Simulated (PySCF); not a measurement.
# C$_{6}$H$_{16}$N (charge +1): excited-state calculation

System: C$_{6}$H$_{16}$N, charge +1, SMILES C[NH2+]CC(C)(C)C.
Method: TDDFT KT2/6-31G-J, vertical, gas phase, core orbitals frozen in the response (PySCF 2.14.0).

The geometry comes from this level: GFN2-xTB. It belongs to a series of runs on one base structure; here: KT2/6-31G-J; 6 states.

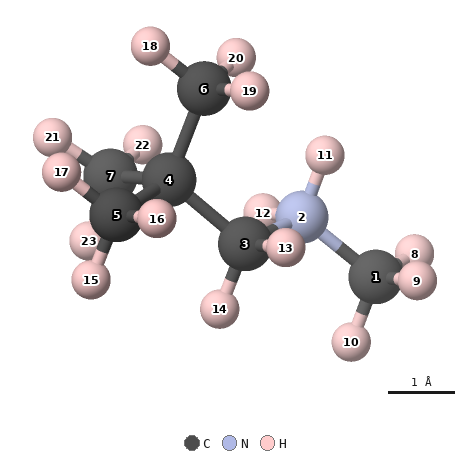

The structure (ball-and-stick view, seen at a tilt; atoms are numbered from 1 in the order of the input). Bond lengths as drawn: C–C 1.53 to 1.54 Å, C–H 1.09 Å, C–N 1.47 to 1.49 Å and H–N 1.03 Å.

### Results in brief

- outcome: converged
- total energy: −297.842543 hartree
- HOMO: −12.06 eV
- LUMO: −4.84 eV
- mean polarisability: 70.15 a.u.
- lowest excitation: 7.23 eV
- hardware: 1 CPU thread, shared host
- wall time: 42 s
- peak memory: 0.67 GiB

### Remarks

Settings chosen away from the usual ones: KT2/6-31G-J; 6 states.

### Input file
```
{"job": {"kind": "uv", "xc": "KT2", "basis": "6-31G-J", "nstates": 6, "ntriplets": 0, "tda": false}, "charge": 1, "multiplicity": 1}
C      2.813257     0.295084     0.752180
N      1.369089     0.010544     0.826106
C      0.640091     0.245948    -0.447603
C     -0.864589    -0.062097    -0.324819
C     -1.485947     0.221431    -1.694678
C     -1.076419    -1.533340     0.041090
C     -1.506261     0.845230     0.727764
H      3.288578     0.105129     1.712377
H      3.277876    -0.337873    -0.001561
H      2.972185     1.337136     0.481110
H      1.216382    -0.970650     1.094115
H      0.930589     0.598275     1.547338
H      1.086134    -0.386323    -1.217640
H      0.782375     1.289746    -0.734227
H     -1.344806     1.260974    -1.978155
H     -1.042155    -0.408383    -2.460967
H     -2.552471     0.021298    -1.671594
H     -2.135444    -1.769596    -0.005558
H     -0.564151    -2.189029    -0.659283
H     -0.746926    -1.763354     1.053892
H     -2.584199     0.714672     0.710750
H     -1.177131     0.609324     1.739183
H     -1.300810     1.892839     0.520260
```

The first line tells a small driver script what to run in PySCF; the rest is the geometry in Å.

Launched with:
```bash
OMP_NUM_THREADS=1 python <driver script> task.json out
```

### The program's output
```
coarse grid: 17504 points
cycle   1  E = -297.8765227666  dE =  6.028e-01  |g| = 5.665e-01  |ddm| = 3.735e+00
cycle   2  E = -297.7956356394  dE =  8.089e-02  |g| = 7.927e-01  |ddm| = 1.685e+00
cycle   3  E = -297.9654439625  dE = -1.698e-01  |g| = 8.219e-02  |ddm| = 9.860e-01
cycle   4  E = -297.9667335076  dE = -1.290e-03  |g| = 3.201e-02  |ddm| = 1.033e-01
cycle   5  E = -297.9669672087  dE = -2.337e-04  |g| = 4.945e-03  |ddm| = 3.895e-02
cycle   6  E = -297.9669732796  dE = -6.071e-06  |g| = 2.256e-03  |ddm| = 1.044e-02
final grid: 164192 points
cycle   7  E = -297.8425135243  dE = -6.033e-04  |g| = 1.265e-02  |ddm| = 6.518e-02
cycle   8  E = -297.8424873280  dE =  2.620e-05  |g| = 1.434e-02  |ddm| = 2.800e-02
cycle   9  E = -297.8425419141  dE = -5.459e-05  |g| = 1.844e-03  |ddm| = 1.860e-02
cycle  10  E = -297.8425426241  dE = -7.100e-07  |g| = 9.140e-04  |ddm| = 3.013e-03
cycle  11  E = -297.8425428323  dE = -2.081e-07  |g| = 3.427e-05  |ddm| = 9.722e-04
cycle  12  E = -297.8425428326  dE = -3.031e-10  |g| = 1.740e-05  |ddm| = 7.529e-05
```

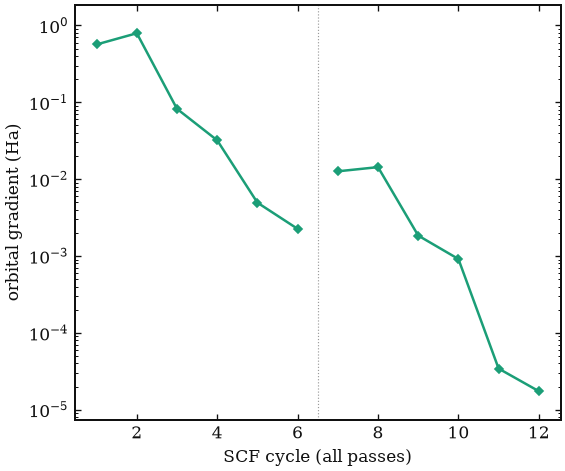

Convergence of the self-consistent field: orbital gradient against the SCF cycle. The dotted line marks the change from a coarse to the final integration grid. The first 6 cycles use a coarse grid, the final grid takes over at cycle 7, and the field converges after 12 cycles in all.

```
converged SCF energy = -297.8425428326

Static polarisability (au): isotropic 70.154, principal 65.347 65.698 79.418

Singlet excitations
state   eV       nm        f      main configurations
  1   7.2327    171.4   0.00101   H->L 1.00
  2   7.3142    169.5   0.00548   H-1->L 0.99
  3   7.5024    165.3   0.01445   H-2->L 0.99
  4   8.1219    152.7   0.00000   H-3->L 1.00
  5   8.4511    146.7   0.02804   H-4->L 0.99
  6   8.5445    145.1   0.00123   H-5->L 0.99
```

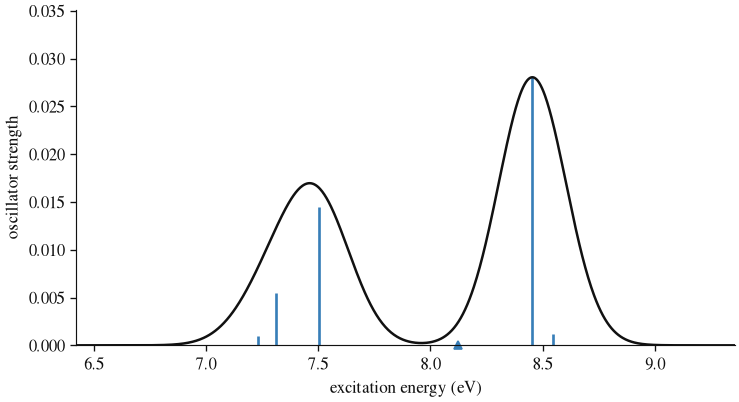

Computed excitations as sticks (degenerate states added up, dark ones marked on the axis), with a Gaussian envelope of 0.35 eV full width at half maximum, scaled to the tallest. Of the 6 states the lowest lies at 7.23 eV (f = 0.001); the strongest line is at 8.45 eV, or 147 nm (f = 0.028).

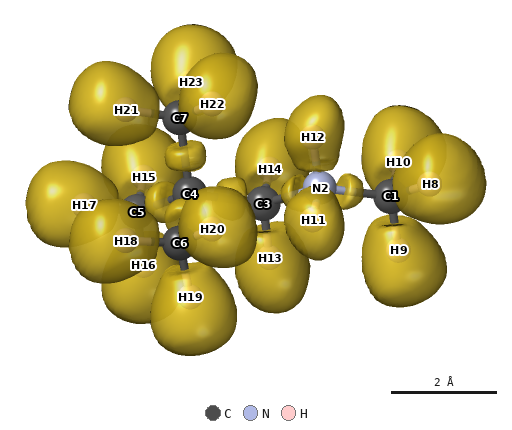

Isosurface of the electron localisation function at 0.8 (yellow), seen from the side. Only the valence region is drawn (cores and ρ < 0.01 e/Å³ removed). Profiles from the grid: C–N (1.47 Å): the ELF peaks at about 0.90 between the atoms, as expected for localised, shared-pair bonding.

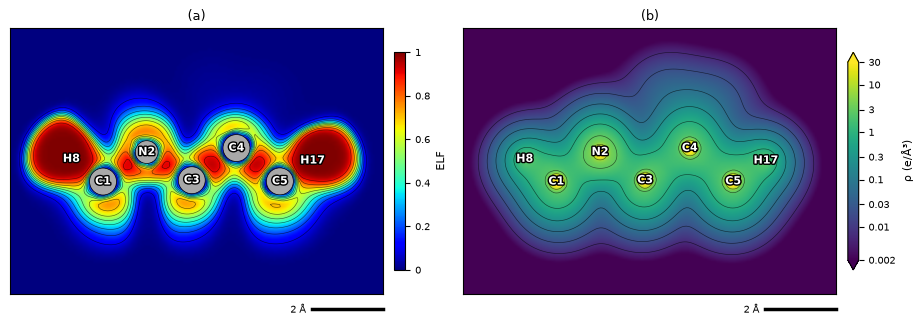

(a) electron localisation function; (b) total electron density on the plane of atoms N2, C1 and H8. Grey discs, where drawn, cover atomic cores. The section cuts through C, N and H sites. C–C (1.54 Å): ρ at the midpoint is about 1.5 e/Å³; the ELF peaks at about 0.95 between the atoms, which marks localised, shared-pair bonding.

Hardware used: one thread of AMD EPYC 7B13. The machine was shared with other jobs.
